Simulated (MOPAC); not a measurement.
# Geometry relaxation, with input and output: CF2GaNO

CF2GaNO, SMILES O=C=[N][Ga]([F])[F], computed with PM7-, closed shell (MOPAC 23.2.5).

The atoms were displaced at random from an optimised geometry.

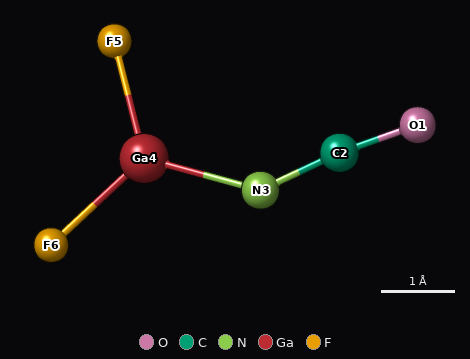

Figure 1. The input geometry (ball-and-stick view, seen at a tilt; atoms are numbered from 1 in the order of the input). Sticks mark near contacts.

Summary

```tsv
quantity	value
outcome	converged
total energy	−58.690588 hartree
dispersion energy	0.000000 hartree
heat of formation	−154.74 kcal/mol
basis functions	24
largest force	0.001 eV/Å
HOMO	−11.82 eV
LUMO	−1.48 eV
dipole moment	0.50 D
hardware	1 thread of Intel Xeon (Granite Rapids), 64 GiB of memory available, shared host
peak memory	0.089 GiB
```

MOPAC's energies along a path are heats of formation.

Input (run.mop)
```
DISP CYCLES=300 PRECISE BONDS GNORM=0.02 PM7- THREADS=1 AUX(PRECISION=6)
CF2GaNO optimise

O 2.045011 1 -1.872548 1 0.601331 1
C 1.084645 1 -1.217863 1 0.526680 1
N 0.036403 1 -0.597533 1 0.556838 1
Ga -0.769426 1 0.738071 1 -0.309864 1
F -0.010190 1 1.644086 1 -1.591798 1
F -2.372743 1 1.248155 1 0.149401 1
```

Launched with:
```bash
mopac run.mop
```

Output
```
MOPAC v23.2.5
PM7- CALCULATION RESULTS

 *  PM7        - The PM7 Hamiltonian to be used
 *  PRECISE    - TIGHTER CRITERIA TO BE USED
 *  THREADS=1  - MULTI-THREADING NOT USED
 *  CYCLES=    - DO A MAXIMUM OF 300 STEPS
 *  GNORM      - EXIT WHEN GRADIENT NORM DROPS BELOW 0.020
 *  AUX        - OUTPUT AUXILIARY INFORMATION
 *  DISP       - PRINT DISPERSION AND HYDROGEN BOND ENERGIES
 *  BONDS      - FINAL BOND-ORDER MATRIX TO BE PRINTED
DISP CYCLES=300 PRECISE BONDS GNORM=0.02 PM7- THREADS=1 AUX(PRECISION=6)
 CF2GaNO optimise

   ATOM   CHEMICAL          X               Y               Z
  NUMBER   SYMBOL      (ANGSTROMS)     (ANGSTROMS)     (ANGSTROMS)

     1       O          2.04501100  *  -1.87254800  *   0.60133100  *
     2       C          1.08464500  *  -1.21786300  *   0.52668000  *
     3       N          0.03640300  *  -0.59753300  *   0.55683800  *
     4      Ga         -0.76942600  *   0.73807100  *  -0.30986400  *
     5       F         -0.01019000  *   1.64408600  *  -1.59179800  *
     6       F         -2.37274300  *   1.24815500  *   0.14940100  *

          CARTESIAN COORDINATES

    NO.       ATOM           X           Y           Z

     1         O          2.0450     -1.8725      0.6013
     2         C          1.0846     -1.2179      0.5267
     3         N          0.0364     -0.5975      0.5568
     4        Ga         -0.7694      0.7381     -0.3099
     5         F         -0.0102      1.6441     -1.5918
     6         F         -2.3727      1.2482      0.1494

           Empirical Formula: C N O Ga F2  =     6 atoms

      MOLECULAR POINT GROUP   :   Cs

      RHF CALCULATION, NO. OF DOUBLY OCCUPIED LEVELS = 16

          Geometry optimization using EF

          DIAGONAL MATRIX USED AS START HESSIAN
```

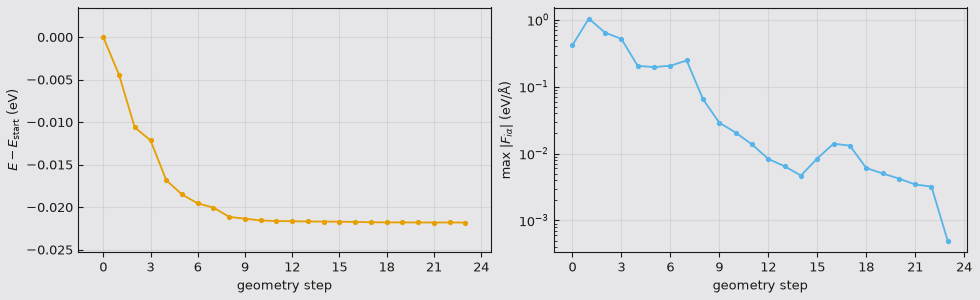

Figure 2. Progress of the relaxation, step by step (steps are counted from 0).

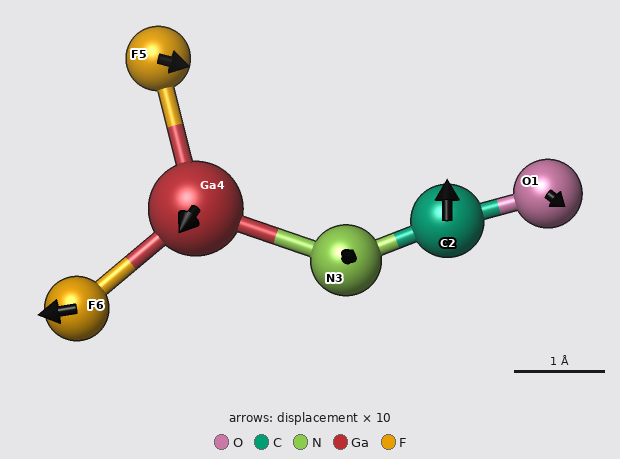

Figure 3. The starting structure with the displacements as black arrows, magnified 10 times (ball-and-stick view, seen on its broad side). The two geometries are laid on each other by the best rigid fit. After 23 geometry steps the energy has fallen by 0.022 eV. The largest force component goes from 0.42 to 0.00049 eV/Å. C2 moves most after the best rigid fit: 0.048 Å. Largest moves by element: C 0.048 Å, F 0.045 Å, Ga 0.039 Å, O 0.025 Å, N 0.019 Å. Distances before and after: N3–Ga4 1.784 → 1.796 Å, Ga4–F5 1.744 → 1.752 Å, C2–N3 1.218 → 1.224 Å, O1–C2 1.165 → 1.170 Å. Among the angles that change: O1–C2–N3 173.7° → 168.9°, N3–Ga4–F5 123.3° → 119.8°, N3–Ga4–F6 120.4° → 123.1°. (Atoms are counted from 1 in the order of the input.)

```
 CYCLE:     1 TIME:   0.000 TIME LEFT:  2.00D  GRAD.:    20.495 HEAT: -154.2334
 CYCLE:     2 TIME:   0.004 TIME LEFT:  2.00D  GRAD.:    38.230 HEAT: -154.3353
 CYCLE:     3 TIME:   0.000 TIME LEFT:  2.00D  GRAD.:    28.104 HEAT: -154.4783
 CYCLE:     4 TIME:   0.004 TIME LEFT:  2.00D  GRAD.:    21.172 HEAT: -154.5132
 CYCLE:     5 TIME:   0.000 TIME LEFT:  2.00D  GRAD.:     6.663 HEAT: -154.6214
 CYCLE:     6 TIME:   0.000 TIME LEFT:  2.00D  GRAD.:     6.397 HEAT: -154.6601
 CYCLE:     7 TIME:   0.000 TIME LEFT:  2.00D  GRAD.:    10.918 HEAT: -154.6843
 CYCLE:     8 TIME:   0.004 TIME LEFT:  2.00D  GRAD.:     9.423 HEAT: -154.6957
 CYCLE:     9 TIME:   0.000 TIME LEFT:  2.00D  GRAD.:     2.609 HEAT: -154.7210
 CYCLE:    10 TIME:   0.000 TIME LEFT:  2.00D  GRAD.:     1.380 HEAT: -154.7258
 CYCLE:    11 TIME:   0.000 TIME LEFT:  2.00D  GRAD.:     1.062 HEAT: -154.7307
 CYCLE:    12 TIME:   0.000 TIME LEFT:  2.00D  GRAD.:     0.549 HEAT: -154.7320
 CYCLE:    13 TIME:   0.004 TIME LEFT:  2.00D  GRAD.:     0.422 HEAT: -154.7327
 CYCLE:    14 TIME:   0.000 TIME LEFT:  2.00D  GRAD.:     0.327 HEAT: -154.7333
 CYCLE:    15 TIME:   0.000 TIME LEFT:  2.00D  GRAD.:     0.291 HEAT: -154.7336
 CYCLE:    16 TIME:   0.000 TIME LEFT:  2.00D  GRAD.:     0.433 HEAT: -154.7340
 CYCLE:    17 TIME:   0.004 TIME LEFT:  2.00D  GRAD.:     0.591 HEAT: -154.7345
 CYCLE:    18 TIME:   0.000 TIME LEFT:  2.00D  GRAD.:     0.558 HEAT: -154.7354
 CYCLE:    19 TIME:   0.000 TIME LEFT:  2.00D  GRAD.:     0.250 HEAT: -154.7358
 CYCLE:    20 TIME:   0.000 TIME LEFT:  2.00D  GRAD.:     0.194 HEAT: -154.7359
 CYCLE:    21 TIME:   0.004 TIME LEFT:  2.00D  GRAD.:     0.179 HEAT: -154.7361
 CYCLE:    22 TIME:   0.000 TIME LEFT:  2.00D  GRAD.:     0.144 HEAT: -154.7362
 CYCLE:    23 TIME:   0.000 TIME LEFT:  2.00D  GRAD.:     0.137 HEAT: -154.7360
 CYCLE:    24 TIME:   0.000 TIME LEFT:  2.00D  GRAD.:     0.019 HEAT: -154.7363

     GRADIENT =  0.01890 IS LESS THAN CUTOFF =  0.02000

 -------------------------------------------------------------------------------
 DISP CYCLES=300 PRECISE BONDS GNORM=0.02 PM7- THREADS=1 AUX(PRECISION=6)
 CF2GaNO optimise

     GEOMETRY OPTIMISED USING EIGENVECTOR FOLLOWING (EF).
     SCF FIELD WAS ACHIEVED

                              PM7- CALCULATION

          FINAL HEAT OF FORMATION =       -154.73630 KCAL/MOL =    -647.41668 KJ/MOL

          TOTAL ENERGY            =     -36828.89988 KCAL/MOL = ELECTRONIC ENERGY + CORE-CORE REPULSION
          ENERGY OF ATOMS         =      36674.16358 KCAL/MOL
                              SUM =       -154.73630 KCAL/MOL
          DISPERSION ENERGY       =          0.00000 KCAL/MOL
                              SUM =       -154.73630 KCAL/MOL = FINAL HEAT OF FORMATION

          TOTAL ENERGY            =      -1597.05225 EV
          ELECTRONIC ENERGY       =      -3643.21031 EV
          CORE-CORE REPULSION     =       2046.15806 EV
          COSMO AREA              =        122.17 SQUARE ANGSTROMS
          COSMO VOLUME            =        104.05 CUBIC ANGSTROMS

          GRADIENT NORM           =          0.01890          =       0.00772 PER ATOM
          IONIZATION POTENTIAL    =         11.821481 EV
          HOMO LUMO ENERGIES (EV) =        -11.821 -1.481
          NO. OF FILLED LEVELS    =         16
          MOLECULAR WEIGHT        =        149.7489         POINT GROUP:  Cs

          MOLECULAR DIMENSIONS (Angstroms)

            Atom       Atom       Distance
            F     6    O     1     5.48813
            F     5    N     3     2.68131
            N     3    O     1     0.00353

          SCF CALCULATIONS        =         27

          WALL-CLOCK TIME         =      0.031 SECONDS
          COMPUTATION TIME        =      0.029 SECONDS

   ATOM   CHEMICAL          X               Y               Z
  NUMBER   SYMBOL      (ANGSTROMS)     (ANGSTROMS)     (ANGSTROMS)

     1       O          2.05506619  *  -1.89092848  *   0.61544203  *
     2       C          1.11945533  *  -1.20034855  *   0.49077864  *
     3       N          0.05063684  *  -0.60644603  *   0.53745984  *
     4      Ga         -0.79024826  *   0.74839287  *  -0.28872391  *
     5       F          0.01197871  *   1.61108244  *  -1.58540917  *
     6       F         -2.40414635  *   1.27197766  *   0.13474553  *

                             CARTESIAN COORDINATES

   1    O        2.055066186    -1.890928485     0.615442025
   2    C        1.119455335    -1.200348552     0.490778641
   3    N        0.050636839    -0.606446030     0.537459841
   4   Ga       -0.790248264     0.748392871    -0.288723909
   5    F        0.011978706     1.611082438    -1.585409167
   6    F       -2.404146350     1.271977661     0.134745535

           Empirical Formula: C N O Ga F2  =     6 atoms

      MOLECULAR POINT GROUP   :   Cs

                  EIGENVALUES
 -39.99027 -39.67115 -37.15214 -33.31011 -22.17002 -18.35212 -16.80156 -16.64159
 -16.34622 -15.96472 -15.84049 -15.59541 -15.34392 -14.45775 -11.97136 -11.82148
  -1.48127  -0.73601   0.12767   0.86979   1.03101   1.66578   3.02800   4.71809

              NET ATOMIC CHARGES AND DIPOLE CONTRIBUTIONS

  ATOM NO.   TYPE          CHARGE      No. of ELECS.   s-Pop       p-Pop
    1          O          -0.293099        6.2931     1.87539     4.41771
    2          C           0.603799        3.3962     1.07582     2.32038
    3          N          -0.638781        5.6388     1.66382     3.97496
    4         Ga           1.030277        1.9697     0.98638     0.98335
    5          F          -0.371840        7.3718     1.96576     5.40608
    6          F          -0.330356        7.3304     1.96576     5.36460
 DIPOLE           X         Y         Z       TOTAL
 POINT-CHG.     0.081    -0.151     0.097     0.197
 HYBRID         0.328    -0.132    -0.063     0.359
 SUM            0.409    -0.282     0.034     0.498

          ATOMIC ORBITAL ELECTRON POPULATIONS

     Atom    s        px        py        pz
    1  O   1.87539   1.32834   1.46805   1.62132
    2  C   1.07582   0.76059   0.79979   0.76000
    3  N   1.66382   1.19052   1.34478   1.43966
    4 Ga   0.98638   0.40554   0.29391   0.28389
    5  F   1.96576   1.86723   1.85130   1.68755
    6  F   1.96576   1.49510   1.92597   1.94352

          BONDING CONTRIBUTION OF EACH M.O.

  0.1916  0.1832  1.2579  1.2015  1.4966  1.1705  1.3995  1.3282  0.9148  0.2125
  0.2467  0.0664  0.6738  1.2714  1.0011  0.9340 -2.2947 -0.7327 -2.0661 -1.8797
 -1.4967 -1.4265 -1.8488 -1.8046

            (VALENCIES)   BOND ORDERS

     1  O     (2.244)     2  C 1.906     3  N 0.283     4 Ga 0.045

     2  C     (3.825)     1  O 1.906     3  N 1.854     4 Ga 0.047

     3  N     (3.025)     2  C 1.854     4 Ga 0.810     1  O 0.283     5  F 0.046     6  F 0.032

     4 Ga     (2.578)     6  F 0.864     5  F 0.812     3  N 0.810     2  C 0.047     1  O 0.045

     5  F     (0.922)     4 Ga 0.812     6  F 0.047     3  N 0.046

     6  F     (0.955)     4 Ga 0.864     5  F 0.047     3  N 0.032

 *                    *
 * JOB ENDED NORMALLY *
 *                    *

 TOTAL JOB TIME:             0.03 SECONDS

 == MOPAC DONE ==
```

Trajectory as extended XYZ (Å, eV, eV/Å), 17 of the 24 frames kept, from step=0 to step=23
```
6
Properties=species:S:1:pos:R:3:forces:R:3 step=0 energy=-6.68820
O     2.0450   -1.8725    0.6013    0.3353  -0.4184   0.1943
C     1.0846   -1.2179    0.5267    0.1763   0.2350  -0.3085
N     0.0364   -0.5975    0.5568   -0.2816  -0.0358   0.1649
Ga   -0.7694    0.7381   -0.3099   -0.2114   0.0699   0.1468
F    -0.0102    1.6441   -1.5918    0.1493   0.0913  -0.2049
F    -2.3727    1.2482    0.1494   -0.1678   0.0580   0.0073
6
Properties=species:S:1:pos:R:3:forces:R:3 step=1 energy=-6.69261
O     2.0522   -1.8842    0.6099   -0.8935   0.5016  -0.0232
C     1.0886   -1.2106    0.5103    1.0443  -0.5353   0.0108
N     0.0318   -0.5991    0.5633    0.0914  -0.1883   0.0703
Ga   -0.7725    0.7394   -0.3045    0.0577   0.2963  -0.2465
F    -0.0069    1.6482   -1.6004   -0.0600  -0.1599   0.1579
F    -2.3759    1.2478    0.1473   -0.2399   0.0857   0.0307
6
Properties=species:S:1:pos:R:3:forces:R:3 step=3 energy=-6.70033
O     2.0454   -1.8827    0.6133    0.1859  -0.2028   0.0418
C     1.0979   -1.2098    0.5050    0.3582  -0.0898  -0.0452
N     0.0378   -0.6106    0.5675   -0.5194   0.4220  -0.1593
Ga   -0.7725    0.7450   -0.3087   -0.0796  -0.1873   0.2979
F    -0.0071    1.6438   -1.5971    0.0925   0.0293  -0.1053
F    -2.3821    1.2491    0.1497   -0.0376   0.0285  -0.0298
6
Properties=species:S:1:pos:R:3:forces:R:3 step=4 energy=-6.70502
O     2.0467   -1.8860    0.6163   -0.0627  -0.0102   0.0105
C     1.1010   -1.2070    0.5021    0.2050  -0.0607   0.0041
N     0.0361   -0.6071    0.5583   -0.0130   0.0076  -0.0392
Ga   -0.7728    0.7439   -0.3028   -0.1208   0.1028   0.0128
F    -0.0063    1.6418   -1.5989    0.0106  -0.0608   0.0363
F    -2.3844    1.2510    0.1473   -0.0191   0.0212  -0.0244
6
Properties=species:S:1:pos:R:3:forces:R:3 step=6 energy=-6.70774
O     2.0469   -1.8939    0.6244    0.1760  -0.1104   0.0366
C     1.1161   -1.2009    0.4983   -0.1917   0.0951  -0.0407
N     0.0429   -0.6125    0.5324    0.0979  -0.0487   0.0304
Ga   -0.7793    0.7516   -0.2896    0.1059   0.1017  -0.2061
F    -0.0035    1.6289   -1.5997   -0.0564  -0.0960   0.1444
F    -2.3929    1.2564    0.1406   -0.1318   0.0583   0.0355
6
Properties=species:S:1:pos:R:3:forces:R:3 step=7 energy=-6.70824
O     2.0492   -1.8992    0.6318   -0.0145   0.0664  -0.0073
C     1.1230   -1.1978    0.4941   -0.1216  -0.0342   0.0092
N     0.0467   -0.6132    0.5197    0.1957  -0.0938   0.0378
Ga   -0.7808    0.7547   -0.2900   -0.2469   0.0135   0.0719
F    -0.0028    1.6208   -1.5939    0.0701   0.0675  -0.0841
F    -2.4015    1.2616    0.1432    0.1172  -0.0195  -0.0274
6
Properties=species:S:1:pos:R:3:forces:R:3 step=9 energy=-6.70955
O     2.0506   -1.8961    0.6294    0.0289  -0.0117   0.0065
C     1.1184   -1.2031    0.4955   -0.0126  -0.0053  -0.0104
N     0.0480   -0.6118    0.5265    0.0094   0.0159   0.0021
Ga   -0.7826    0.7530   -0.2918   -0.0248  -0.0186  -0.0053
F    -0.0017    1.6247   -1.5951    0.0162   0.0011   0.0028
F    -2.3978    1.2610    0.1433   -0.0173   0.0187   0.0043
6
Properties=species:S:1:pos:R:3:forces:R:3 step=10 energy=-6.70976
O     2.0525   -1.8964    0.6315    0.0206  -0.0177   0.0014
C     1.1194   -1.2051    0.4941   -0.0105   0.0192  -0.0074
N     0.0510   -0.6106    0.5237   -0.0036   0.0073   0.0044
Ga   -0.7853    0.7523   -0.2921   -0.0092  -0.0085  -0.0146
F     0.0001    1.6237   -1.5937    0.0019  -0.0083   0.0160
F    -2.3996    1.2642    0.1440    0.0008   0.0080   0.0002
6
Properties=species:S:1:pos:R:3:forces:R:3 step=12 energy=-6.70985
O     2.0536   -1.8967    0.6318   -0.0066   0.0024  -0.0060
C     1.1206   -1.2050    0.4930    0.0042   0.0083   0.0008
N     0.0529   -0.6092    0.5234   -0.0009  -0.0035   0.0039
Ga   -0.7877    0.7506   -0.2931   -0.0059  -0.0060   0.0027
F     0.0018    1.6227   -1.5912    0.0045  -0.0020   0.0012
F    -2.4003    1.2675    0.1443    0.0047   0.0008  -0.0025
6
Properties=species:S:1:pos:R:3:forces:R:3 step=13 energy=-6.70987
O     2.0536   -1.8966    0.6307   -0.0053   0.0065  -0.0060
C     1.1210   -1.2040    0.4929    0.0027  -0.0003   0.0016
N     0.0531   -0.6087    0.5249   -0.0006  -0.0030   0.0025
Ga   -0.7884    0.7494   -0.2935   -0.0001  -0.0008   0.0057
F     0.0025    1.6224   -1.5901    0.0047  -0.0025  -0.0018
F    -2.4001    1.2687    0.1438   -0.0013   0.0001  -0.0021
6
Properties=species:S:1:pos:R:3:forces:R:3 step=14 energy=-6.70988
O     2.0535   -1.8964    0.6295    0.0011   0.0047  -0.0047
C     1.1211   -1.2034    0.4929   -0.0019  -0.0027   0.0006
N     0.0529   -0.6085    0.5261   -0.0015  -0.0008   0.0016
Ga   -0.7886    0.7489   -0.2934    0.0030   0.0028   0.0047
F     0.0029    1.6221   -1.5896    0.0039  -0.0043  -0.0009
F    -2.4000    1.2692    0.1431   -0.0047   0.0002  -0.0014
6
Properties=species:S:1:pos:R:3:forces:R:3 step=16 energy=-6.70992
O     2.0537   -1.8950    0.6243    0.0141  -0.0011   0.0005
C     1.1209   -1.2019    0.4929   -0.0097  -0.0053  -0.0036
N     0.0521   -0.6081    0.5311   -0.0041   0.0054  -0.0003
Ga   -0.7888    0.7479   -0.2920    0.0067   0.0077   0.0000
F     0.0045    1.6197   -1.5881    0.0032  -0.0072   0.0020
F    -2.4006    1.2707    0.1394   -0.0101   0.0005   0.0015
6
Properties=species:S:1:pos:R:3:forces:R:3 step=17 energy=-6.70996
O     2.0548   -1.8930    0.6180    0.0131  -0.0031   0.0025
C     1.1205   -1.2010    0.4921   -0.0100  -0.0023  -0.0042
N     0.0515   -0.6075    0.5365   -0.0035   0.0058  -0.0010
Ga   -0.7893    0.7475   -0.2893    0.0041   0.0073  -0.0046
F     0.0071    1.6153   -1.5863    0.0034  -0.0064   0.0030
F    -2.4024    1.2728    0.1343   -0.0072  -0.0014   0.0043
6
Properties=species:S:1:pos:R:3:forces:R:3 step=19 energy=-6.70998
O     2.0555   -1.8923    0.6171   -0.0028   0.0014  -0.0006
C     1.1201   -1.2016    0.4913    0.0001   0.0026  -0.0003
N     0.0516   -0.6071    0.5367   -0.0009   0.0004  -0.0008
Ga   -0.7897    0.7481   -0.2885   -0.0023  -0.0007   0.0000
F     0.0085    1.6134   -1.5859    0.0050  -0.0011  -0.0014
F    -2.4035    1.2730    0.1336    0.0009  -0.0027   0.0030
6
Properties=species:S:1:pos:R:3:forces:R:3 step=20 energy=-6.70999
O     2.0551   -1.8926    0.6186   -0.0042   0.0040  -0.0019
C     1.1202   -1.2014    0.4912    0.0000   0.0000   0.0014
N     0.0516   -0.6071    0.5351    0.0016  -0.0019   0.0001
Ga   -0.7898    0.7484   -0.2892   -0.0008   0.0007  -0.0006
F     0.0089    1.6138   -1.5862    0.0026  -0.0013  -0.0002
F    -2.4034    1.2722    0.1353    0.0009  -0.0016   0.0012
6
Properties=species:S:1:pos:R:3:forces:R:3 step=22 energy=-6.70999
O     2.0551   -1.8892    0.6120    0.0009  -0.0010   0.0021
C     1.1186   -1.1992    0.4904    0.0001  -0.0005  -0.0011
N     0.0496   -0.6057    0.5403    0.0015  -0.0009  -0.0016
Ga   -0.7907    0.7482   -0.2883    0.0012   0.0003   0.0016
F     0.0151    1.6085   -1.5845   -0.0032   0.0002   0.0008
F    -2.4049    1.2718    0.1341   -0.0004   0.0019  -0.0018
6
Properties=species:S:1:pos:R:3:forces:R:3 step=23 energy=-6.71000
O     2.0551   -1.8909    0.6154    0.0004   0.0003   0.0000
C     1.1195   -1.2003    0.4908    0.0001  -0.0002   0.0000
N     0.0506   -0.6064    0.5375   -0.0005  -0.0003   0.0000
Ga   -0.7902    0.7484   -0.2887    0.0000   0.0000   0.0001
F     0.0120    1.6111   -1.5854    0.0000   0.0000   0.0000
F    -2.4041    1.2720    0.1347    0.0001   0.0003   0.0000
```

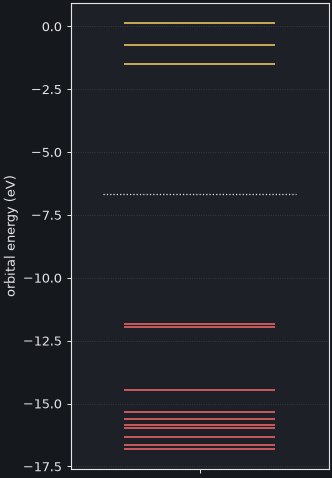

Figure 4. Orbital energies near the frontier; the dotted line parts filled from empty levels, and levels within 0.02 eV of each other stand side by side. Highest filled −11.82 eV, lowest empty −1.48 eV, 10.34 eV apart.
